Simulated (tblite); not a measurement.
# Geometry relaxation, with input and output: C6H18N2Si (part 1 of 2)

C6H18N2Si, SMILES CC(C)NN([SiH3])C(C)C, computed with GFN2-xTB geometry optimisation, gas phase (tblite 0.8.0).

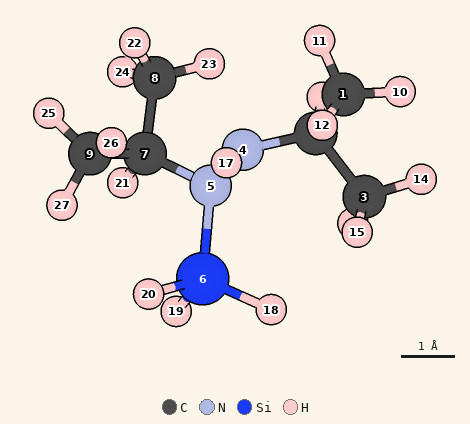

Fig. 1: The structure as given in the input (ball-and-stick view, seen at a tilt; atoms are numbered from 1 in the order of the input). Bond lengths as drawn: C–C 1.51 to 1.54 Å, C–H 1.08 to 1.13 Å, C–N 1.43 to 1.45 Å, H–N 1.04 Å, H–Si 1.47 to 1.48 Å, N–N 1.37 Å and N–Si 1.78 Å.

The input
```
{"job": {"kind": "relax", "xc": "GFN2-xTB", "basis": "xTB"}, "charge": 0, "multiplicity": 1}
C      2.765100     0.702900     0.722600
C      1.692600     0.194700    -0.264100
C      2.258800    -1.120000    -0.769900
N      0.436100     0.097200     0.402700
N     -0.621100    -0.366200    -0.342100
Si    -1.008600    -2.094500    -0.128800
C     -1.793900     0.478300    -0.245300
C     -1.522900     1.901600    -0.690600
C     -2.346100     0.533100     1.156900
H      3.761500     0.580000     0.335100
H      2.546500     1.779600     0.926000
H      2.605900     0.106000     1.658200
H      1.632700     0.930400    -1.055400
H      3.296200    -0.970500    -1.180800
H      2.321800    -1.845700     0.060900
H      1.615400    -1.481900    -1.594000
H      0.456300    -0.191900     1.399500
H      0.198400    -2.916000    -0.297900
H     -2.032800    -2.492800    -1.106100
H     -1.623000    -2.317800     1.199400
H     -2.599700     0.092900    -0.911900
H     -1.454200     2.532100     0.200700
H     -0.601500     2.013900    -1.261300
H     -2.391600     2.208700    -1.323800
H     -3.002200     1.436300     1.252900
H     -1.571800     0.567900     1.942900
H     -3.037800    -0.331900     1.267000
```

The first line tells a small driver script what to run in tblite; the rest is the geometry in Å.

Launch command:
```bash
OMP_NUM_THREADS=1 python <driver script> task.json out
```

The program's output
```
step      E/eV     max force
  0    -804.86221    2.466
  1    -805.14502    0.804
  2    -805.21950    0.504
  3    -805.28290    0.495
  4    -805.33475    0.472
  5    -805.37160    0.309
  6    -805.39272    0.254
  7    -805.40791    0.286
  8    -805.42080    0.252
  9    -805.43187    0.188
 10    -805.44241    0.223
 11    -805.45342    0.230
 12    -805.46444    0.236
 13    -805.47434    0.174
 14    -805.48316    0.209
 15    -805.49239    0.238
 16    -805.50281    0.208
 17    -805.51300    0.191
 18    -805.52218    0.215
 19    -805.53191    0.209
 20    -805.54478    0.316
 21    -805.56187    0.356
 22    -805.57933    0.261
 23    -805.59286    0.224
 24    -805.60398    0.203
 25    -805.61584    0.266
 26    -805.62824    0.245
 27    -805.63974    0.274
 28    -805.64690    0.245
 29    -805.65718    0.209
 30    -805.66614    0.204
 31    -805.67669    0.205
 32    -805.68423    0.185
 33    -805.69075    0.164
 34    -805.69548    0.128
 35    -805.69893    0.125
 36    -805.70182    0.139
 37    -805.70441    0.105
 38    -805.70650    0.089
 39    -805.70826    0.078
 40    -805.70991    0.089
 41    -805.71143    0.077
 42    -805.71268    0.062
 43    -805.71367    0.071
 44    -805.71461    0.058
 45    -805.71589    0.068
 46    -805.71722    0.069
 47    -805.71856    0.065
 48    -805.71957    0.065
 49    -805.72051    0.071
 50    -805.72167    0.079
 51    -805.72314    0.079
 52    -805.72465    0.073
 53    -805.72585    0.060
 54    -805.72677    0.068
 55    -805.72764    0.060
 56    -805.72847    0.056
 57    -805.72912    0.062
 58    -805.72959    0.045
 59    -805.72999    0.050
 60    -805.73035    0.031
 61    -805.73062    0.025
 62    -805.73079    0.024
 63    -805.73100    0.029
 64    -805.73124    0.033
 65    -805.73149    0.027
 66    -805.73169    0.027
 67    -805.73186    0.033
 68    -805.73205    0.039
 69    -805.73230    0.039
 70    -805.73258    0.040
 71    -805.73287    0.041
 72    -805.73315    0.036
 73    -805.73343    0.040
 74    -805.73372    0.033
 75    -805.73403    0.035
 76    -805.73439    0.039
 77    -805.73482    0.046
 78    -805.73535    0.048
 79    -805.73592    0.059
 80    -805.73647    0.053
 81    -805.73699    0.041
 82    -805.73751    0.049
 83    -805.73797    0.041
 84    -805.73835    0.052
 85    -805.73867    0.050
 86    -805.73902    0.051
 87    -805.73942    0.049
 88    -805.73977    0.034
 89    -805.74003    0.046
 90    -805.74025    0.044
 91    -805.74055    0.044
 92    -805.74095    0.042
 93    -805.74138    0.038
 94    -805.74170    0.041
 95    -805.74193    0.030
 96    -805.74213    0.030
 97    -805.74234    0.032
 98    -805.74252    0.031
 99    -805.74268    0.035
100    -805.74287    0.037
101    -805.74318    0.039
102    -805.74357    0.037
103    -805.74387    0.032
104    -805.74405    0.029
105    -805.74418    0.023
106    -805.74428    0.018
107    -805.74435    0.014
108    -805.74440    0.014
109    -805.74446    0.014
110    -805.74454    0.022
111    -805.74463    0.025
112    -805.74472    0.020
113    -805.74480    0.018
114    -805.74488    0.024
115    -805.74499    0.028
116    -805.74516    0.034
117    -805.74536    0.032
118    -805.74557    0.029
119    -805.74577    0.027
120    -805.74596    0.028
121    -805.74618    0.027
122    -805.74638    0.027
123    -805.74654    0.027
124    -805.74666    0.023
125    -805.74681    0.026
126    -805.74694    0.026
127    -805.74704    0.021
128    -805.74711    0.015
129    -805.74718    0.019
130    -805.74725    0.020
131    -805.74733    0.023
132    -805.74742    0.018
133    -805.74750    0.020
134    -805.74757    0.017
135    -805.74764    0.016
136    -805.74770    0.020
137    -805.74776    0.017
138    -805.74783    0.017
139    -805.74790    0.022
140    -805.74796    0.020
141    -805.74801    0.015
142    -805.74806    0.018
143    -805.74811    0.018
144    -805.74816    0.022
145    -805.74820    0.015
146    -805.74824    0.015
147    -805.74831    0.019
148    -805.74840    0.030
149    -805.74854    0.039
150    -805.74869    0.034
151    -805.74883    0.026
152    -805.74894    0.027
153    -805.74908    0.022
154    -805.74923    0.024
155    -805.74942    0.030
156    -805.74958    0.033
157    -805.74978    0.031
158    -805.74999    0.034
159    -805.75026    0.035
160    -805.75056    0.057
161    -805.75084    0.072
162    -805.75142    0.054
163    -805.75216    0.062
164    -805.75267    0.046
165    -805.75302    0.061
166    -805.75336    0.033
167    -805.75366    0.034
168    -805.75391    0.041
169    -805.75409    0.049
170    -805.75439    0.058
171    -805.75470    0.056
172    -805.75507    0.036
173    -805.75533    0.085
174    -805.75580    0.068
175    -805.75636    0.060
176    -805.75745    0.079
177    -805.75816    0.058
178    -805.75897    0.068
179    -805.75994    0.074
180    -805.76043    0.049
181    -805.76105    0.043
182    -805.76188    0.081
183    -805.76221    0.049
184    -805.76278    0.037
185    -805.76354    0.043
186    -805.76395    0.051
187    -805.76433    0.047
188    -805.76468    0.039
189    -805.76508    0.042
190    -805.76535    0.040
191    -805.76566    0.034
192    -805.76596    0.034
193    -805.76632    0.035
194    -805.76661    0.035
195    -805.76689    0.029
196    -805.76709    0.026
197    -805.76728    0.025
198    -805.76744    0.022
199    -805.76757    0.023
200    -805.76768    0.020
201    -805.76779    0.019
202    -805.76790    0.020
203    -805.76800    0.019
204    -805.76810    0.022
205    -805.76822    0.019
206    -805.76836    0.023
207    -805.76854    0.026
208    -805.76878    0.035
209    -805.76907    0.042
210    -805.76942    0.040
211    -805.76979    0.042
212    -805.77020    0.051
213    -805.77062    0.046
214    -805.77120    0.055
215    -805.77174    0.039
216    -805.77234    0.041
217    -805.77286    0.050
218    -805.77355    0.056
219    -805.77400    0.053
220    -805.77436    0.037
221    -805.77468    0.033
222    -805.77498    0.030
223    -805.77523    0.037
224    -805.77553    0.049
225    -805.77578    0.046
226    -805.77599    0.034
227    -805.77614    0.023
228    -805.77627    0.025
229    -805.77639    0.024
230    -805.77655    0.022
231    -805.77666    0.022
232    -805.77677    0.020
233    -805.77685    0.024
234    -805.77693    0.017
235    -805.77702    0.018
236    -805.77712    0.022
237    -805.77720    0.023
238    -805.77727    0.017
239    -805.77736    0.017
240    -805.77745    0.019
241    -805.77755    0.028
242    -805.77766    0.029
243    -805.77780    0.026
244    -805.77799    0.024
245    -805.77821    0.029
246    -805.77843    0.035
247    -805.77863    0.030
248    -805.77883    0.025
249    -805.77899    0.023
250    -805.77913    0.023
251    -805.77924    0.021
252    -805.77938    0.025
253    -805.77954    0.020
254    -805.77969    0.022
255    -805.77982    0.021
256    -805.77995    0.018
257    -805.78010    0.026
258    -805.78029    0.027
259    -805.78051    0.044
260    -805.78075    0.045
261    -805.78103    0.037
262    -805.78137    0.035
263    -805.78168    0.027
264    -805.78192    0.022
265    -805.78208    0.022
266    -805.78222    0.024
267    -805.78237    0.030
268    -805.78254    0.024
269    -805.78269    0.018
270    -805.78277    0.017
271    -805.78285    0.017
272    -805.78293    0.015
273    -805.78300    0.012
274    -805.78305    0.011
275    -805.78309    0.010
```

Trajectory as extended XYZ (Å, eV, eV/Å), 8 of the 276 frames kept, from step=0 to step=275
```
27
Properties=species:S:1:pos:R:3:forces:R:3 step=0 energy=-804.86221
C     2.7651    0.7029    0.7226   -1.5430   0.6490   1.0550
C     1.6926    0.1947   -0.2641    1.5970  -0.0620   0.8130
C     2.2588   -1.1200   -0.7699    0.4740  -0.5770  -1.0800
N     0.4361    0.0972    0.4027    0.3500   1.0110   1.2720
N    -0.6211   -0.3662   -0.3421   -1.1670  -2.1320  -0.4150
Si   -1.0086   -2.0945   -0.1288   -0.1140   0.2810  -0.2510
C    -1.7939    0.4783   -0.2453   -0.2490   0.2980  -0.5150
C    -1.5229    1.9016   -0.6906   -0.3650   0.8210  -0.5580
C    -2.3461    0.5331    1.1569   -1.7190   0.0500   0.7580
H     3.7615    0.5800    0.3351    0.1070   0.0390   0.0400
H     2.5465    1.7796    0.9260    0.4280  -0.8350   0.1290
H     2.6059    0.1060    1.6582    0.5610   0.6770  -0.6270
H     1.6327    0.9304   -1.0554   -0.3070   0.0490  -0.5230
H     3.2962   -0.9705   -1.1808   -1.0190  -0.1620   0.3280
H     2.3218   -1.8457    0.0609   -0.1060   0.2740  -0.5760
H     1.6154   -1.4819   -1.5940    0.4400  -0.1640   0.5130
H     0.4563   -0.1919    1.3995    0.2530  -0.0540  -0.8900
H     0.1984   -2.9160   -0.2979   -0.2380   0.2100   0.1280
H    -2.0328   -2.4928   -1.1061    0.1620   0.1950   0.0090
H    -1.6230   -2.3178    1.1994    0.2540  -0.1250  -0.0580
H    -2.5997    0.0929   -0.9119    0.6960  -0.2600   0.2970
H    -1.4542    2.5321    0.2007    0.0640   0.1330  -0.4250
H    -0.6015    2.0139   -1.2613   -0.1840  -0.1360  -0.0130
H    -2.3916    2.2087   -1.3238    0.8580   0.1780   0.5390
H    -3.0022    1.4363    1.2529    0.5740  -0.6700   0.0980
H    -1.5718    0.5679    1.9429   -0.4790  -0.1050  -0.5180
H    -3.0378   -0.3319    1.2670    0.6730   0.4190   0.4710
27
Properties=species:S:1:pos:R:3:forces:R:3 step=39 energy=-805.70826
C     2.6577    0.8840    0.7361   -0.0040  -0.0170   0.0230
C     1.6244    0.1875   -0.1460   -0.0430   0.0090   0.0080
C     2.2288   -1.0573   -0.7977    0.0240  -0.0070  -0.0020
N     0.4321   -0.0563    0.6600   -0.0690  -0.0210   0.0260
N    -0.6924   -0.5308   -0.0740   -0.0400   0.0120  -0.0230
Si   -1.1209   -2.2055   -0.1210    0.0030   0.0520  -0.0090
C    -1.7513    0.4685   -0.1915   -0.0030  -0.0070  -0.0260
C    -1.2270    1.8053   -0.7126    0.0000  -0.0340  -0.0160
C    -2.5029    0.6783    1.1252    0.0320  -0.0530  -0.0180
H     3.5472    1.1095    0.1545    0.0010   0.0540  -0.0030
H     2.2539    1.8075    1.1407   -0.0140   0.0030   0.0050
H     2.9476    0.2429    1.5650   -0.0170  -0.0390   0.0260
H     1.3168    0.8733   -0.9390    0.0300   0.0360  -0.0560
H     3.1469   -0.7910   -1.3139    0.0260  -0.0060  -0.0490
H     2.4619   -1.8101   -0.0472   -0.0040  -0.0130   0.0210
H     1.5328   -1.4786   -1.5179    0.0230  -0.0190   0.0020
H     0.6532   -0.6941    1.4197   -0.0070  -0.0190  -0.0140
H     0.0853   -2.9865   -0.3951   -0.0260   0.0370   0.0630
H    -2.0925   -2.3326   -1.2072    0.0210   0.0170   0.0330
H    -1.7096   -2.7202    1.1326    0.0300   0.0070  -0.0340
H    -2.4476    0.0585   -0.9312   -0.0210   0.0120   0.0120
H    -0.5899    2.2771    0.0306   -0.0110  -0.0140   0.0030
H    -0.6517    1.6553   -1.6223   -0.0520   0.0220  -0.0440
H    -2.0670    2.4624   -0.9329    0.0670  -0.0160   0.0260
H    -3.3336    1.3668    0.9873    0.0470   0.0180  -0.0130
H    -1.8244    1.0836    1.8713   -0.0040  -0.0170   0.0200
H    -2.8974   -0.2710    1.4793    0.0130   0.0040   0.0370
27
Properties=species:S:1:pos:R:3:forces:R:3 step=79 energy=-805.73592
C     2.5964    0.8975    0.7799   -0.0120   0.0000  -0.0040
C     1.6145    0.1784   -0.1455   -0.0070   0.0050   0.0000
C     2.2705   -1.0492   -0.7840   -0.0030  -0.0030   0.0120
N     0.4075   -0.0958    0.6297    0.0050   0.0150   0.0040
N    -0.7094   -0.5400   -0.1352    0.0420  -0.0210  -0.0350
Si   -1.1559   -2.2067   -0.1534   -0.0170  -0.0150   0.0130
C    -1.7615    0.4675   -0.2043    0.0230  -0.0160  -0.0030
C    -1.2468    1.7848   -0.7787    0.0100   0.0230   0.0000
C    -2.4023    0.6942    1.1649   -0.0070   0.0160   0.0130
H     3.4605    1.2440    0.2184   -0.0130  -0.0170   0.0080
H     2.1149    1.7538    1.2450   -0.0050  -0.0090  -0.0060
H     2.9383    0.2275    1.5665   -0.0070  -0.0050  -0.0150
H     1.3187    0.8583   -0.9503   -0.0100   0.0130   0.0110
H     3.1734   -0.7527   -1.3136   -0.0180  -0.0070  -0.0080
H     2.5403   -1.7837   -0.0271   -0.0020   0.0100   0.0320
H     1.5861   -1.5127   -1.4900    0.0200   0.0030  -0.0130
H     0.6139   -0.7637    1.3671    0.0260   0.0140  -0.0110
H     0.0749   -2.9859   -0.2839   -0.0360   0.0300  -0.0070
H    -2.0652   -2.3509   -1.2873    0.0270  -0.0150  -0.0100
H    -1.8292   -2.6708    1.0754    0.0040  -0.0270  -0.0130
H    -2.5148    0.0620   -0.8880   -0.0100  -0.0040   0.0140
H    -0.4919    2.2096   -0.1225   -0.0250  -0.0020   0.0060
H    -0.8140    1.6302   -1.7645   -0.0120  -0.0180   0.0120
H    -2.0720    2.4877   -0.8690    0.0200   0.0070  -0.0040
H    -3.1793    1.4507    1.1058   -0.0240   0.0320  -0.0150
H    -1.6436    1.0232    1.8701    0.0190  -0.0020   0.0030
H    -2.8437   -0.2306    1.5276    0.0110  -0.0050   0.0170
```
